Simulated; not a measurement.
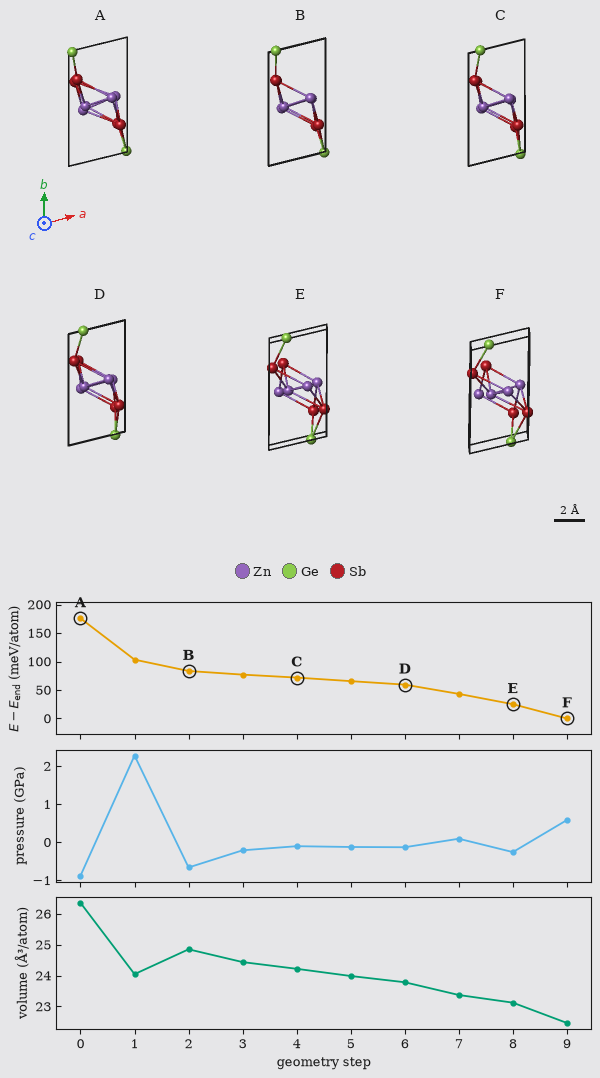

Frames of a relaxation of crystalline Zn$_{2}$GeSb$_{2}$ (built on the Li2PdO2-71 type type), marked on the history of the run. A ball-and-stick model of the cell of the calculation, reduced to other axes, seen along the c axis. Lengths and directions refer to the drawn axes.

Case: shaken.

Level of theory: DFT, PBEsol, plane waves, PAW. Set-up: plane-wave cutoff 420 eV; k-point mesh 6 × 6 × 6; occupations fermi dirac; smearing width 0.05 eV; no spin polarisation; cell and atoms relaxed; force threshold 0.01 eV/Å; at most 120 steps.

Question: What happens along the run?

Answer: The run was cut off at its time limit before the relaxation converged, so the last structure is only a point on the way. Over 9 geometry steps the energy falls by 176 meV per atom. The largest force component goes from 2 to 0.21 eV/Å. Pressure: −0.88 GPa at the start and 0.58 GPa at the end. The atom that moves furthest relative to the cell is a Ge atom (1.18 Å roughly along −a). By element the largest moves are Ge 1.18 Å, Sb 0.76 Å, Zn 0.39 Å. Cell: a 4.141 → 4.127 Å (−0.3 %), b 8.110 → 7.217 Å (−11.0 %), c 8.329 → 7.830 Å (−6.0 %), α 76.0° → 83.8°, β 89.8° → 90.8°, γ 76.6° → 75.9°. Volume −14.8 %. Near-neighbour distances that change, for instance: Ge–Sb 5.096 → 3.089 Å, Ge–Sb 4.815 → 3.038 Å, Zn–Zn 2.976 → 2.493 Å, Zn–Zn 3.198 → 3.675 Å. New bonds form, among them: Ge–Sb (4.81 → 3.04 Å), Ge–Sb (5.10 → 3.09 Å). Among the angles between lasting bonds that change: Sb–Ge–Sb 173.4° → 105.4°, Sb–Ge–Sb 169.7° → 103.9°, Zn–Sb–Ge 175.4° → 119.7°. The space group stays P1 (No. 1). Cost: 25 min on 2 threads of Arm Neoverse V1, with other jobs on the host, peak memory 1.8 GiB. From step 0 to 2: a Ge atom moves most (0.30 Å), volume −5.7 %, energy −92.4 meV per atom. From step 2 to 4: a Ge atom moves most (0.33 Å), volume −2.5 %, energy −11.6 meV per atom. From step 4 to 6: a Ge atom moves most (0.38 Å), volume −1.8 %, energy −12.4 meV per atom. From step 6 to 8: a Ge atom moves most (0.39 Å), volume −2.8 %, energy −34.3 meV per atom. From step 8 to 9: a Sb atom moves most (0.16 Å), volume −2.8 %, energy −25.1 meV per atom.

```tsv
step	E − E(0), meV/atom	largest force component, eV/Å	pressure, GPa	volume, Å³/atom
0	0.00	2.0464	-0.88	26.356
1	-72.51	0.7241	2.28	24.047
2	-92.43	0.1926	-0.66	24.851
3	-98.82	0.1397	-0.21	24.437
4	-104.02	0.1619	-0.10	24.219
5	-110.25	0.1755	-0.12	23.986
6	-116.40	0.1016	-0.13	23.784
7	-132.64	0.1975	0.09	23.371
8	-150.72	0.2475	-0.26	23.123
9	-175.78	0.2147	0.58	22.466
```
